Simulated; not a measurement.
Geometry relaxation, with input and output: AlNH3O2 (part 1 of 2)

The run: geometry relaxation of AlNH3O2, multiplicity 2. Method and program: B3LYP/def2-SVP, UKS.

Figures and captions count atoms from 1; the log counts them from 0 in places.

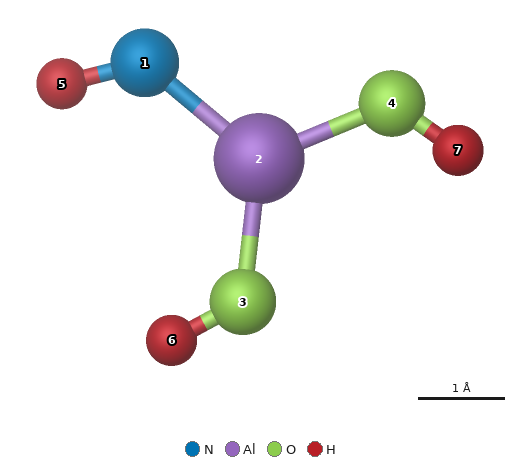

*The starting structure (ball-and-stick view, seen on its broad side; atoms are numbered from 1 in the order of the input). Sticks mark near contacts.*

Bond lengths as drawn: Al–N 1.76 Å, Al–O 1.69 Å, H–N 1.01 Å and H–O 0.95 to 0.96 Å.

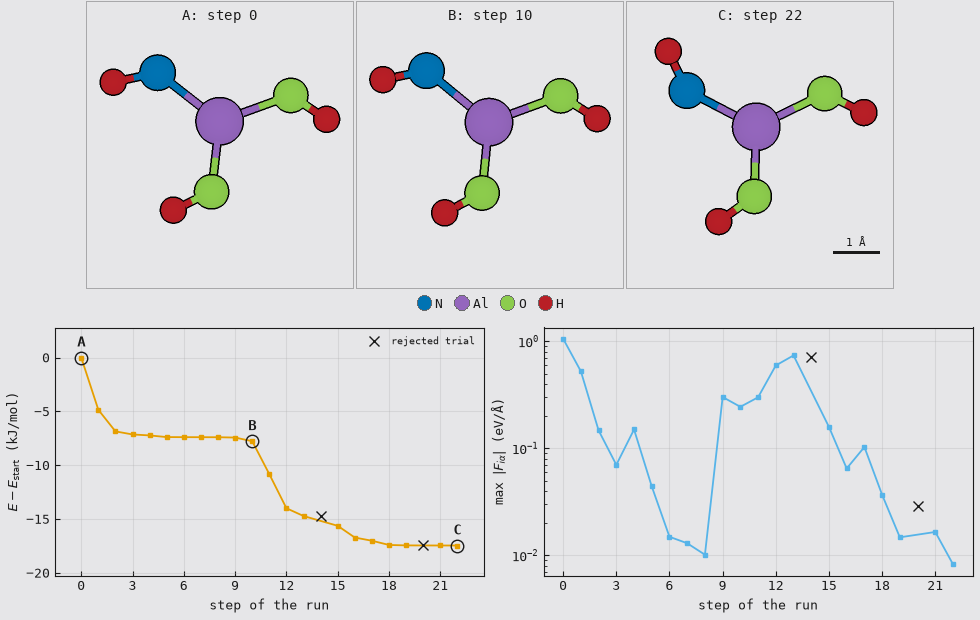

*Frames of the relaxation (ball-and-stick view, seen at a tilt) above the curves, on which the letters mark them (the first geometry is step 0 here and step 1 in the log).*

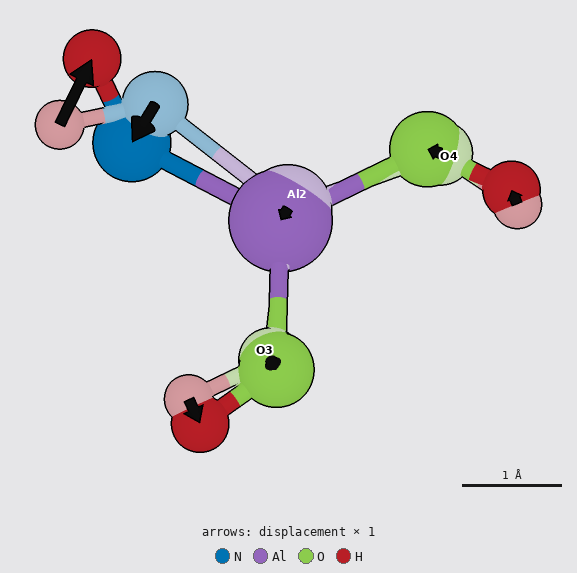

*Start (faint) and end (solid) with the displacements as black arrows, at true length (ball-and-stick view, seen at a tilt). The two geometries are laid on each other by the best rigid fit.*

Over 22 geometry steps the energy falls by 17.5 kJ/mol. The largest force component goes from 1.1 to 0.0083 eV/Å. The line search rejected the trial steps at points 14, 20 (counted from 0) and went back. The atom that moves furthest after the best rigid fit is H5 (0.75 Å). By element the largest moves are H 0.75 Å, N 0.50 Å, O 0.16 Å, Al 0.15 Å. Distances before and after: N1–Al2 1.760 → 1.811 Å, N1–H5 1.005 → 1.026 Å, Al2–O3 1.695 → 1.702 Å, O3–H6 0.954 → 0.961 Å. Among the angles that change: Al2–O4–H7 122.2° → 124.9°, N1–Al2–O3 123.6° → 121.2°. (Atoms are counted from 1 in the order of the input.)

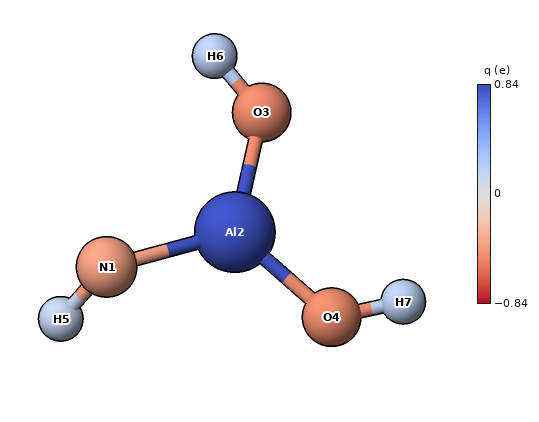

*Mulliken charges, as the colour of each atom (ball-and-stick view, seen at a tilt; atoms are numbered from 1 in the order of the input).*

By element: N −0.38, Al +0.80, O −0.47 to −0.46 and H +0.13 to +0.19 e.

The input and output of the run follow.

**The input**
```yaml
crystal:
  periodic: [false, false, false]
  atoms:
    - {symbol: N, position_ang: [-0.453400, 1.370900, 0.159000]}
    - {symbol: Al, position_ang: [0.021900, -0.314300, -0.015200]}
    - {symbol: O, position_ang: [1.569400, -0.806100, -0.500900]}
    - {symbol: O, position_ang: [-1.140100, -1.496100, 0.324200]}
    - {symbol: H, position_ang: [0.132800, 2.170000, -0.009000]}
    - {symbol: H, position_ang: [2.287000, -0.213800, -0.712700]}
    - {symbol: H, position_ang: [-0.952800, -2.429800, 0.251200]}
basis:
  gaussian: {orbitals: def2-SVP}
magnetization: {spin_polarized: true, initial_magnetization: 1}
hamiltonian: {xc: {name: B3LYP}}
relax: {}
```

Launch command:
```bash
dft run run.yaml --threads 1 --pin off --max-ram 3480MiB --events-out events.jsonl --progress --plain --runs-dir runs
```

**The program's output**
```
The last accepted step is kept in runs//last_step.txt (removed where the run ends without a failure and the disk answers)
Functional definition: B3LYP
  name "B3LYP"
  parameter a0 = 0.2
  parameter ax = 0.72
  parameter ac = 0.81
  exchange = (1 - a0 - ax)*slater_x + ax*b88_x + a0*exact_x
  correlation = (1 - ac)*vwn_rpa_c + ac*lyp_c
766 factors; integrals over basis functions are off by at most 3.1e-4 eV
mean field evaluation 1: about -12212.7836 eV, gradient 5.9e1 eV
mean field evaluation 2: about -12190.7496 eV, gradient 9.4e1 eV
mean field evaluation 4: about -12225.1146 eV, gradient 4.5e0 eV
mean field evaluation 8: about -12225.2106 eV, gradient 2.4e-1 eV
mean field evaluation 16: about -12225.2109 eV, gradient 1.5e-4 eV
mean field evaluation 32: about -12225.1275 eV, gradient 4.5e-1 eV
mean field -12225.21086288 eV, -449.2682126653 hartree, gradient 9.3e-7 eV, S^2 0.752530; 2 other end points of the search recorded, 0 dependent functions left out
the calculation of the forces begins
reference -12225.21108631 eV, -449.2682208760 hartree; 20, 19 occupied and 55, 56 virtual orbitals, 766 factors
relax step   1: F+E_penalty+E_count = -12225.21086288 eV  Δ(F+E_penalty+E_count) = +0.000e0 eV  max|allowed force component| = 1.059e0 eV/Å  Δτ_max = 0.0000 Å  (83 SCF iters, accepted)
these checks for a lower state are left out or cut short: starts, cluster_reference, orbital_swaps, neighbouring_geometries, increment
766 factors; integrals over basis functions are off by at most 3.1e-4 eV
mean field -12225.26116341 eV, -449.2700611757 hartree, gradient 6.7e-6 eV, S^2 0.752636; 0 other end points of the search recorded, 0 dependent functions left out
[... from here on the field's lines of each further geometry are left out, up to the last ...]
relax step   2: F+E_penalty+E_count = -12225.26116341 eV  Δ(F+E_penalty+E_count) = -5.030e-2 eV  max|allowed force component| = 5.258e-1 eV/Å  Δτ_max = 0.0472 Å  (48 SCF iters, accepted)
relax step   3: F+E_penalty+E_count = -12225.28192863 eV  Δ(F+E_penalty+E_count) = -2.077e-2 eV  max|allowed force component| = 1.475e-1 eV/Å  Δτ_max = 0.0507 Å  (37 SCF iters, accepted)
relax step   4: F+E_penalty+E_count = -12225.28488197 eV  Δ(F+E_penalty+E_count) = -2.953e-3 eV  max|allowed force component| = 7.033e-2 eV/Å  Δτ_max = 0.0152 Å  (37 SCF iters, accepted)
relax step   5: F+E_penalty+E_count = -12225.28581460 eV  Δ(F+E_penalty+E_count) = -9.326e-4 eV  max|allowed force component| = 1.504e-1 eV/Å  Δτ_max = 0.0292 Å  (39 SCF iters, accepted)
relax step   6: F+E_penalty+E_count = -12225.28741632 eV  Δ(F+E_penalty+E_count) = -1.602e-3 eV  max|allowed force component| = 4.418e-2 eV/Å  Δτ_max = 0.0195 Å  (50 SCF iters, accepted)
relax step   7: F+E_penalty+E_count = -12225.28748212 eV  Δ(F+E_penalty+E_count) = -6.580e-5 eV  max|allowed force component| = 1.495e-2 eV/Å  Δτ_max = 0.0060 Å  (45 SCF iters, accepted)
relax step   8: F+E_penalty+E_count = -12225.28752450 eV  Δ(F+E_penalty+E_count) = -4.238e-5 eV  max|allowed force component| = 1.301e-2 eV/Å  Δτ_max = 0.0046 Å  (45 SCF iters, accepted)
relax step   9: F+E_penalty+E_count = -12225.28756197 eV  Δ(F+E_penalty+E_count) = -3.748e-5 eV  max|allowed force component| = 1.017e-2 eV/Å  Δτ_max = 0.0040 Å  (32 SCF iters, accepted)
relax step  10: F+E_penalty+E_count = -12225.28785898 eV  Δ(F+E_penalty+E_count) = -2.970e-4 eV  max|allowed force component| = 3.025e-1 eV/Å  Δτ_max = 0.0465 Å  (52 SCF iters, accepted)
relax step  11: F+E_penalty+E_count = -12225.29139497 eV  Δ(F+E_penalty+E_count) = -3.536e-3 eV  max|allowed force component| = 2.451e-1 eV/Å  Δτ_max = 0.0489 Å  (52 SCF iters, accepted)
relax step  12: F+E_penalty+E_count = -12225.32313673 eV  Δ(F+E_penalty+E_count) = -3.174e-2 eV  max|allowed force component| = 3.007e-1 eV/Å  Δτ_max = 0.2000 Å  (41 SCF iters, accepted)
relax step  13: F+E_penalty+E_count = -12225.35591725 eV  Δ(F+E_penalty+E_count) = -3.278e-2 eV  max|allowed force component| = 5.965e-1 eV/Å  Δτ_max = 0.2000 Å  (43 SCF iters, accepted)
relax step  14: F+E_penalty+E_count = -12225.36339404 eV  Δ(F+E_penalty+E_count) = -7.477e-3 eV  max|allowed force component| = 7.404e-1 eV/Å  Δτ_max = 0.1241 Å  (44 SCF iters, accepted)
relax step  15: F+E_penalty+E_count = -12225.36332299 eV  Δ(F+E_penalty+E_count) = +7.106e-5 eV  max|allowed force component| = 7.127e-1 eV/Å  Δτ_max = 0.0144 Å  (40 SCF iters, rejected (line search))
relax step  16: F+E_penalty+E_count = -12225.37284110 eV  Δ(F+E_penalty+E_count) = -9.447e-3 eV  max|allowed force component| = 1.590e-1 eV/Å  Δτ_max = 0.0070 Å  (42 SCF iters, accepted)
relax step  17: F+E_penalty+E_count = -12225.38413989 eV  Δ(F+E_penalty+E_count) = -1.130e-2 eV  max|allowed force component| = 6.503e-2 eV/Å  Δτ_max = 0.0863 Å  (37 SCF iters, accepted)
relax step  18: F+E_penalty+E_count = -12225.38720436 eV  Δ(F+E_penalty+E_count) = -3.064e-3 eV  max|allowed force component| = 1.032e-1 eV/Å  Δτ_max = 0.1442 Å  (38 SCF iters, accepted)
relax step  19: F+E_penalty+E_count = -12225.39127077 eV  Δ(F+E_penalty+E_count) = -4.066e-3 eV  max|allowed force component| = 3.689e-2 eV/Å  Δτ_max = 0.0555 Å  (38 SCF iters, accepted)
relax step  20: F+E_penalty+E_count = -12225.39168567 eV  Δ(F+E_penalty+E_count) = -4.149e-4 eV  max|allowed force component| = 1.478e-2 eV/Å  Δτ_max = 0.0153 Å  (38 SCF iters, accepted)
relax step  21: F+E_penalty+E_count = -12225.39166365 eV  Δ(F+E_penalty+E_count) = +2.202e-5 eV  max|allowed force component| = 2.922e-2 eV/Å  Δτ_max = 0.0131 Å  (40 SCF iters, rejected (line search))
relax step  22: F+E_penalty+E_count = -12225.39178731 eV  Δ(F+E_penalty+E_count) = -1.016e-4 eV  max|allowed force component| = 1.659e-2 eV/Å  Δτ_max = 0.0064 Å  (33 SCF iters, accepted)
the calculation of the forces begins
reference -12225.39202467 eV, -449.2748702382 hartree; 20, 19 occupied and 55, 56 virtual orbitals, 766 factors
relax step  23: F+E_penalty+E_count = -12225.39179717 eV  Δ(F+E_penalty+E_count) = -9.862e-6 eV  max|allowed force component| = 8.272e-3 eV/Å  Δτ_max = 0.0124 Å  (34 SCF iters, accepted)
766 factors; integrals over basis functions are off by at most 3.7e-4 eV
mean field evaluation 224: about -12225.3918 eV, gradient 3.6e-3 eV
mean field -12225.39179717 eV, -449.2748618778 hartree, gradient 2.7e-5 eV, S^2 0.753178; 3 other end points of the search recorded, 0 dependent functions left out
the calculation of the forces begins
reference -12225.39202467 eV, -449.2748702382 hartree; 20, 19 occupied and 55, 56 virtual orbitals, 766 factors
Total energy: -12225.39202467 eV, -449.2748702382 hartree
Atom 0 at    -0.038427     1.457140     0.386790 Å, force     0.003223    -0.003667     0.008272 eV/Å
Atom 1 at     0.163616    -0.293992    -0.029162 Å, force     0.001932    -0.000259    -0.004973 eV/Å
Atom 2 at     1.665216    -0.911679    -0.539683 Å, force    -0.000494     0.002813     0.000140 eV/Å
Atom 3 at    -1.133462    -1.357077     0.237022 Å, force     0.000432     0.001935    -0.000299 eV/Å
Atom 4 at    -0.604498     2.123478    -0.149216 Å, force    -0.002471     0.001830    -0.005656 eV/Å
Atom 5 at     2.488808    -0.421391    -0.605484 Å, force    -0.001522    -0.000674     0.000697 eV/Å
Atom 6 at    -1.076452    -2.315678     0.196332 Å, force    -0.001100    -0.001978     0.001819 eV/Å
Dipole moment:     0.140133     0.009056    -0.246322 e Å
```

**Trajectory as extended XYZ (Å, eV, eV/Å), 23 frames, from step=1 to step=23**
```
7
Properties=species:S:1:pos:R:3:forces:R:3 step=1 energy=-12225.21086
N    -0.4534    1.3709    0.1590   -1.0594   0.6452   0.3377
Al    0.0219   -0.3143   -0.0152    0.3488  -0.8988  -0.1224
O     1.5694   -0.8061   -0.5009    0.0465  -0.4594  -0.0218
O    -1.1401   -1.4961    0.3242   -0.1487   0.1996   0.0492
H     0.1328    2.1700   -0.0090    0.5057   0.6859  -0.1450
H     2.2870   -0.2138   -0.7127    0.2833   0.1874  -0.0844
H    -0.9528   -2.4298    0.2512    0.0238  -0.3598  -0.0132
7
Properties=species:S:1:pos:R:3:forces:R:3 step=2 energy=-12225.26116
N    -0.4755    1.3913    0.1662   -0.5258   0.4857   0.1704
Al    0.0312   -0.3137   -0.0181    0.2715  -0.4137  -0.0906
O     1.5782   -0.8289   -0.5040    0.0734  -0.1757  -0.0255
O    -1.1347   -1.4960    0.3225   -0.0581   0.0065   0.0180
H     0.1089    2.2099   -0.0010    0.1813   0.1421  -0.0538
H     2.3088   -0.2457   -0.7199    0.0688   0.0277  -0.0208
H    -0.9520   -2.4360    0.2508   -0.0110  -0.0726   0.0022
7
Properties=species:S:1:pos:R:3:forces:R:3 step=3 energy=-12225.28193
N    -0.5115    1.4138    0.1777   -0.1475   0.0462   0.0466
Al    0.0475   -0.3083   -0.0230    0.1109  -0.0092  -0.0347
O     1.5913   -0.8546   -0.5084   -0.0110   0.0493   0.0043
O    -1.1252   -1.4880    0.3197    0.0080  -0.0280  -0.0029
H     0.0777    2.2371    0.0090    0.0764  -0.0568  -0.0247
H     2.3361   -0.2874   -0.7291   -0.0238  -0.0362   0.0068
H    -0.9512   -2.4318    0.2506   -0.0130   0.0347   0.0046
```

Timing: the run behind this (7 atoms in its input) took 1.7 min on one thread of Arm Neoverse V1. The host was shared, and the program was a development build.
